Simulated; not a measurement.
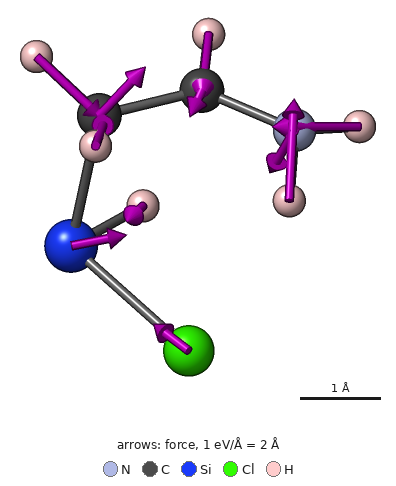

Starting geometry of C2H6ClNSi with the computed forces as purple arrows. A ball-and-stick model, seen face on.

The start comes from PBE-D4/def2-SVP.

Level of theory: RKS PBE0-D4/def2-TZVP.

Input
```yaml
crystal:
  periodic: [false, false, false]
  atoms:
    - {symbol: N, position_ang: [-1.442715, -0.416109, 0.199323]}
    - {symbol: C, position_ang: [-0.164568, -0.835355, 0.087961]}
    - {symbol: C, position_ang: [0.943659, -0.240923, 0.757087]}
    - {symbol: Si, position_ang: [1.394858, 1.135175, -0.708802]}
    - {symbol: Cl, position_ang: [-0.369339, 2.406481, -0.384910]}
    - {symbol: H, position_ang: [-2.096231, -0.704491, -0.532497]}
    - {symbol: H, position_ang: [-1.573872, 0.562122, 0.503151]}
    - {symbol: H, position_ang: [0.000993, -1.706628, -0.566596]}
    - {symbol: H, position_ang: [1.826151, -0.892924, 0.869935]}
    - {symbol: H, position_ang: [0.731241, 0.357927, 1.660048]}
    - {symbol: H, position_ang: [0.815224, 0.277826, -1.864099]}
basis:
  gaussian: {orbitals: def2-TZVP}
hamiltonian: {xc: pbe0, dispersion: d4}
relax: {f_tol: 0.005, max_steps: 150}
```

Launched with:
```bash
dft run in.yaml --threads 4 --pin off --events-out ev --progress --plain --max-ram 10444MiB
```

Question: Is this structure relaxed? If not, where do the atoms go?

Answer: It isn't relaxed: the largest force vector, on H7, is 0.72 eV/Å. The final displacements follow the starting forces only in part (cosine between the two patterns 0.40). The largest move after the best rigid fit is that of H7, 0.15 Å. By element the largest moves are H 0.15 Å, Cl 0.09 Å, C 0.03 Å, Si 0.03 Å, N 0.02 Å. Some distances before and after: Si4–Cl5 2.199 → 2.161 Å, C2–C3 1.425 → 1.402 Å, N1–H7 1.033 → 1.011 Å, Si4–H11 1.551 → 1.530 Å. After 8 accepted moves (10 points after the start) the energy has fallen by 6.36 kJ/mol. Largest force component: 0.7 eV/Å at the start, 0.0035 eV/Å at the end. The line search rejected the trial steps at points 6, 8 of the run, counted from 0. Cost: 41 s on 4 threads of Arm Neoverse V1, with other jobs on the host.
